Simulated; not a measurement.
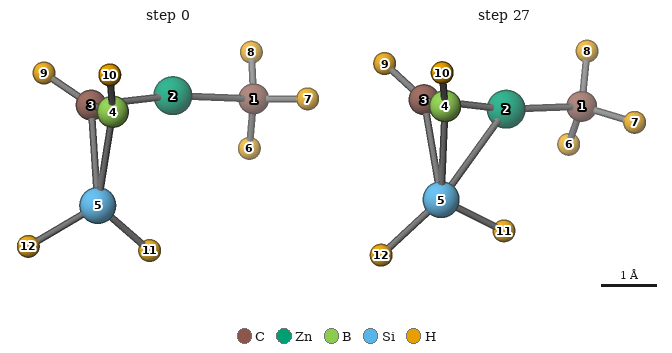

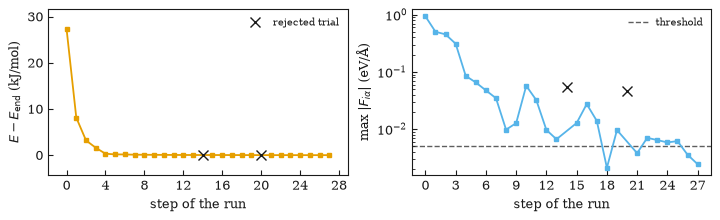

First and last geometry of a relaxation of C2H7BSiZn, with the history of the run. A ball-and-stick model, seen from a free direction.

The start comes from GFN2-xTB.

The calculation used an electronic-structure code, RKS PBE0-D4/def2-TZVP.

Input file:
```yaml
crystal:
  periodic: [false, false, false]
  atoms:
    - {symbol: C, position_ang: [-2.510320, 1.167020, 0.187670]}
    - {symbol: Zn, position_ang: [-0.560440, 0.630750, 0.432160]}
    - {symbol: C, position_ang: [1.300210, -0.117040, 0.618560]}
    - {symbol: B, position_ang: [2.258780, 0.117910, -0.526990]}
    - {symbol: Si, position_ang: [1.373110, -1.571510, -0.657340]}
    - {symbol: H, position_ang: [-3.151410, 0.290540, 0.167090]}
    - {symbol: H, position_ang: [-2.652350, 1.698110, -0.749150]}
    - {symbol: H, position_ang: [-2.864320, 1.812980, 0.985240]}
    - {symbol: H, position_ang: [1.602750, -0.069400, 1.664050]}
    - {symbol: H, position_ang: [3.209780, 0.764210, -0.717580]}
    - {symbol: H, position_ang: [0.046540, -1.892770, -1.233580]}
    - {symbol: H, position_ang: [1.947680, -2.830800, -0.170120]}
basis:
  gaussian: {orbitals: def2-TZVP}
hamiltonian: {xc: pbe0, dispersion: d4}
relax: {f_tol: 0.005, max_steps: 150}
```

Run as
```bash
dft run in.yaml --threads 4 --pin off --events-out ev --progress --plain --max-ram 10444MiB
```

### Did the run converge, and what did it change?

It converged. H11 moves most after the best rigid fit: 0.51 Å. Largest moves by element: H 0.51 Å, Zn 0.26 Å, C 0.23 Å, Si 0.22 Å, B 0.13 Å. Near-neighbour distances that change, for instance: Zn2–Si5 3.127 → 2.689 Å, C1–Zn2 2.037 → 1.936 Å, C3–B4 1.512 → 1.470 Å, Zn2–C3 2.014 → 1.976 Å. Among the angles between lasting bonds that change: Zn2–C3–Si5 104.6° → 87.6°, Si5–C3–H9 130.9° → 142.9°, B4–C3–H9 123.0° → 131.0°. The energy falls by 27.3 kJ/mol in 25 accepted moves (27 points after the start). Largest force component: 0.94 eV/Å at the start, 0.0024 eV/Å at the end. The line search rejected the trial steps at points 14, 20 of the run, counted from 0. The forces were under the threshold at step 18 (counted from 0), but the run went on from there.

Run time: the PBE0-D4/def2-TZVP relaxation behind this (12 atoms in its input) took 96 s on 4 threads of Intel Xeon Platinum 8488C. The host was shared with other jobs. The program was a development build.
